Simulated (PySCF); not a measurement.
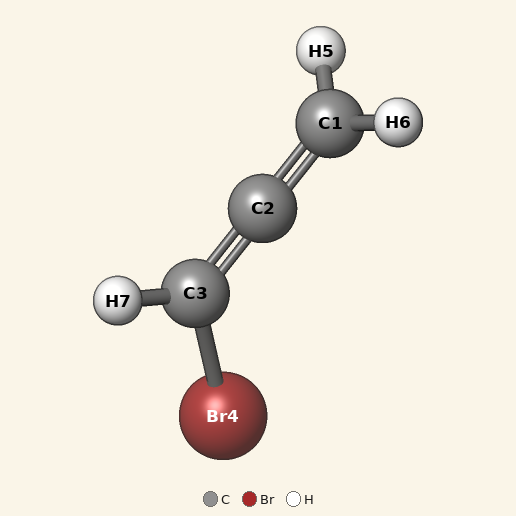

Computed geometry: PBE0-D3(BJ)/def2-SVP optimisation. No frequency run is at hand to confirm it as a minimum. Method: B3LYP/pcJ-1 (pcSseg-1 on Br) indirect spin-spin coupling, non-relativistic, gas phase (PySCF 2.14.0). Isotopes: 13C, 1H.

Give the spin–spin coupling constants of these pairs, with the number of bonds between them: C1/H5, C1/H6, C2/H6, C2/H5, C3/H6.

```json
{"pair": "C1, H5", "bonds apart": "1", "J (Hz)": "182.3"}
{"pair": "C1, H6", "bonds apart": "1", "J (Hz)": "182.3"}
{"pair": "C2, H6", "bonds apart": "2", "J (Hz)": "−4.5"}
{"pair": "C2, H5", "bonds apart": "2", "J (Hz)": "−4.5"}
{"pair": "C3, H6", "bonds apart": "3", "J (Hz)": "10.4"}
```

The PySCF run behind this (7 atoms in its input) took 15 s (wall time) on one thread of Intel Xeon at 2.3 GHz, with a peak memory of 0.76 GiB. The host was shared with other jobs, which can slow a run.
